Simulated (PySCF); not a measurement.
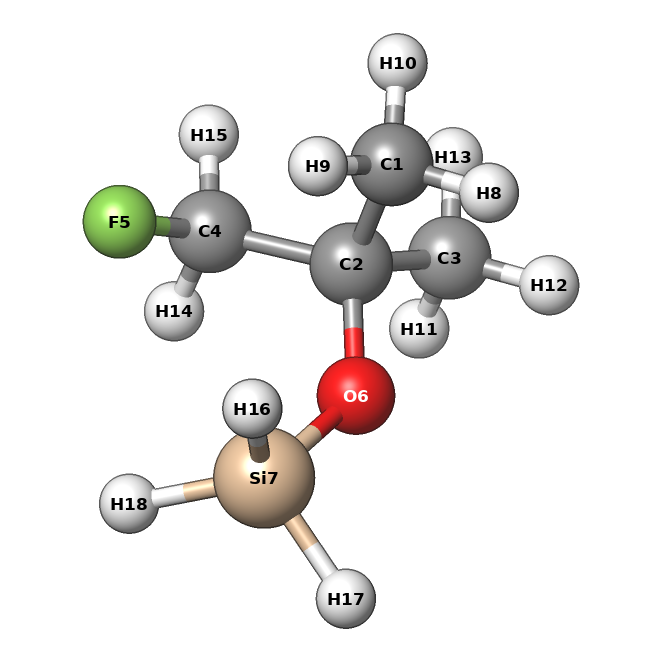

The geometry was computed by an optimisation with GFN2-xTB. No frequency run is at hand to confirm it as a minimum. Properties computed with B3LYP/pcJ-1 indirect spin-spin coupling, non-relativistic, gas phase (PySCF 2.14.0). Isotopes: 13C, 19F, 1H, 17O, 29Si.

Give the spin–spin coupling constants of these pairs, with the number of bonds between them: O6/Si7, Si7/H17, Si7/H18, Si7/H16, C2/F5, C2/Si7, F5/H14, F5/H15, C1/Si7, C4/Si7, F5/O6.

| pair | bonds apart | J (Hz) |
| --- | --- | --- |
| O6, Si7 | 1 | −27.1 |
| Si7, H17 | 1 | −236.3 |
| Si7, H18 | 1 | −225.8 |
| Si7, H16 | 1 | −219.4 |
| C2, F5 | 2 | 16.0 |
| C2, Si7 | 2 | 3.1 |
| F5, H14 | 2 | 55.3 |
| F5, H15 | 2 | 55.1 |
| C1, Si7 | 3 | −1.0 |
| C4, Si7 | 3 | −1.3 |
| F5, O6 | 3 | 1.6 |

Density functionals are unreliable for couplings to fluorine, so those rows may be far off.

The geometry is semi-empirical. Around Si such bond lengths and angles can be off by a tenth of an ångström or more and by several degrees, and values that hang on the shape move with them.

Time and hardware: the B3LYP/pcJ-1 indirect spin-spin coupling run behind this (18 atoms in its input) took 3.3 min of wall time on one thread of Arm Neoverse N1, with a peak memory of 1.3 GiB. The host was shared with other jobs.
